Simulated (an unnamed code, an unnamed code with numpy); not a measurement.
# Ge (3C polytype, cell built by hand): Seebeck coefficient, 300 K against p-type doping, fitted and tested on a withheld row

System: Ge (3C polytype, cell built by hand), 2 Ge in the cell, space group Fd-3m. Cell as run: a = 4.011, b = 4.011, c = 4.011 Å, angles 60.0, 60.0, 60.0°, 2 atoms. From the study “Band extrema and thermoelectric coefficients of Ge (3C polytype, cell built by hand)”.

Method: DFT r2SCAN, scalar-relativistic, plane waves, PAW; PAW set soft_1 (unnamed code). Settings shared by all rows: cutoff 500 eV. The valence top is 3-fold degenerate, so holes have several branches whose masses depend on direction. Spin–orbit coupling, left out here, would split a branch off, which lowers the hole density of states and the p-type Seebeck coefficient. At 300 K and 1e18 cm⁻³ the holes give a Lorenz number of 2.38e-8 V²/K², against 1.86e-8 for one parabolic band: non-parabolic or further bands raise it, and so does an edge that the interpolation resolves poorly, so the value is rough. Semilocal functionals usually give gaps that are too small, and light masses that are too light along with them. Spin–orbit coupling is left out, which can shift and split bands of the heavier elements.

Boltzmann transport in rigid bands with a constant relaxation time, without phonon drag. Mean of the diagonal.

Results; the value marked ? is withheld:

```
p-type doping (cm⁻³)  Seebeck coefficient, 300 K (μV/K)
            1.000e17                              664.7
            1.000e18                              471.9
            3.000e18                              378.7
            1.000e19                                  ?
            3.000e19                              201.1
            1.000e20                              124.0
            3.000e20                               55.6
            1.000e21                               23.5
```

Q: Choose a law, fit it, and give the withheld Seebeck coefficient, 300 K (p-type doping = 1.000e19 cm⁻³).

**Law.** For a non-degenerate semiconductor the Seebeck coefficient moves by (k/e) ln 10 = 198 μV/K for each decade of carriers, a straight line in log10 n. Only rows with |S| over 200 μV/K (a picked bound, near the onset of degeneracy) and past any maximum of |S| are used. In symbols, S = c0 + c1 log10 n, with Seebeck coefficient, 300 K in μV/K.

**Fit.** Least squares on 4 rows: the means are 18.2385 for log10 n and 429.1 for the value; the sums about the means are Sxx = 3.18153 and Sxy = -596.397. So c1 = Sxy/Sxx = -187.456 and c0 = 429.1 − c1 × 18.2385 = 3848.02.

```
p-type doping (cm⁻³)  log10 n  computed     fit  computed − fit
            1.000e17       17     664.7  661.27            3.43
            1.000e18       18     471.9  473.81           -1.91
            3.000e18   18.477     378.7  384.40           -5.70
            3.000e19   19.477     201.1  196.94            4.16
```

The slope is -187 μV/K a decade, 94 % of the non-degenerate 198.

**Prediction.** At p-type doping = 1.000e19 cm⁻³, log10 n = 19, so the law predicts 286.36 μV/K. The computed value is 280.2 μV/K, 6.16 below the prediction (2.1 % of it). The row lies between fitted rows, so this is an interpolation. The miss is 1.5 times the rms residual of the fit, 4.04.

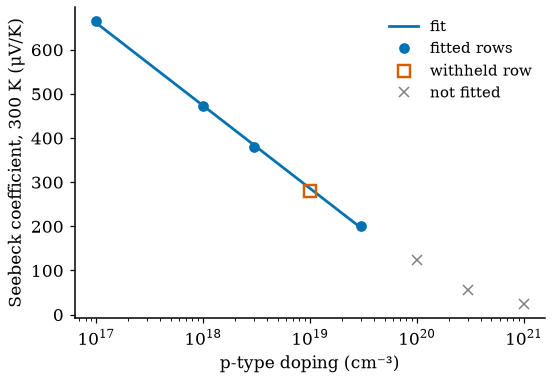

The rows, the fitted law and the withheld row.

Wall times in the study that this comes from, which may hold more runs than are used here (unnamed code, r2SCAN, Ge, 2 atoms, cutoff 500 eV), all on 4 threads of Intel Xeon at 2.50GHz (Skylake/Cascade Lake), shared host:

| run | k-mesh | dense mesh | runs | wall time |
| --- | --- | --- | --- | --- |
| SCF | 6×6×6 | – | 1 | 1.7 s |
| cell relaxation | 10×10×10 | – | 2 | 6.1 to 10 s each |
| SCF, dense-mesh levels and bands, from a saved state | 10×10×10 | 18×18×18 | 1 | 7.7 s |
| SCF and states at listed k-points, from a saved state | 10×10×10 | – | 3 | 3.2 to 7.6 s each |

Each time is that of one step. Some steps read the files of earlier runs, which need not all be listed here.

[Launcher and loader lines and one remark on files are left out of these logs.]

[Logs are printed without paths, hosts, clocks, repeated set-up lines and the standing remarks that a program may print on its own settings, such as how far it seeks lower states.]

[Hosts, paths, dates, database ids (printed as entryN), source tags and the programs' standing remarks are cut or masked in the printed files.]
